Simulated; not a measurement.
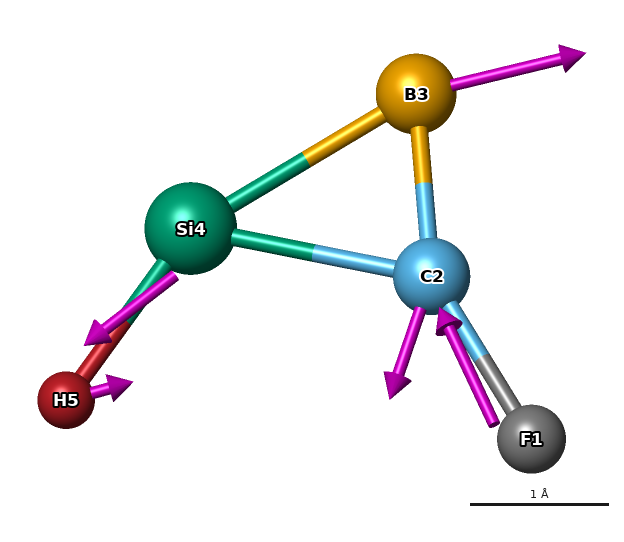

Arrows show the forces on the atoms, 0.3 Å of arrow for 1 eV/Å; forces under a tenth of the largest aren't drawn. Charge −1, singlet. Level of theory: ωB97M-V/def2-TZVPPD.

Which bond do the forces act along most?

B3–Si4, now 1.917 Å: the forces push its atoms apart, so a first step downhill lengthens it.

List the force components in the frame of the picture (x right, y up, z towards the viewer), in eV/Å.

```json
{"atom": "F1", "Fx": "−1.34", "Fy": "2.86", "Fz": "−1.21"}
{"atom": "C2", "Fx": "−0.76", "Fy": "−2.22", "Fz": "0.46"}
{"atom": "B3", "Fx": "3.29", "Fy": "0.79", "Fz": "0.28"}
{"atom": "Si4", "Fx": "−2.22", "Fy": "−1.72", "Fz": "0.44"}
{"atom": "H5", "Fx": "1.04", "Fy": "0.29", "Fz": "0.03"}
```

Timing: the wB97M-V/def2-TZVPPD run behind this (5 atoms in its input) took 6 s on 4 threads (processor not recorded). The program was a development build.
